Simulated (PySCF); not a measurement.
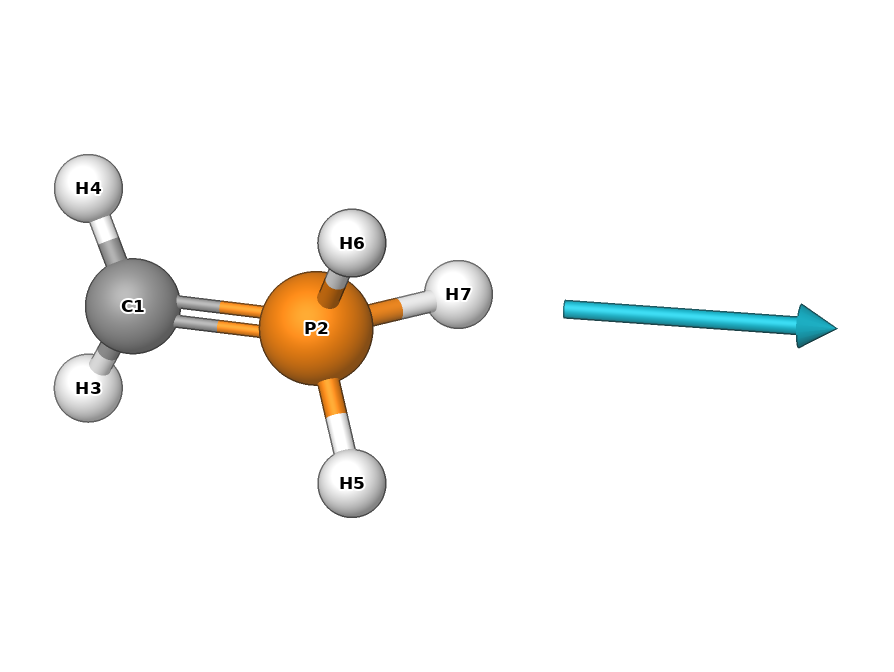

The arrow beside the molecule shows the direction of the dipole moment, from the negative to the positive end (its length means nothing). Computed geometry: PBE0-D3(BJ)/def2-SVP optimisation. No frequency run is at hand to confirm it as a minimum. Properties computed with PBE0/pcSseg-2, gas phase (PySCF 2.14.0).

How large is the dipole moment?

2.21 D; it points from the side of H3, H4 to the side of H7 (the outermost atoms at the two ends).

Time and hardware: the PBE0/pcSseg-2 NMR shielding run behind this (7 atoms in its input) needed 7.5 s on one thread of Arm Neoverse N1, with a peak memory of 0.51 GiB. The host was shared with other jobs, which can slow a run.
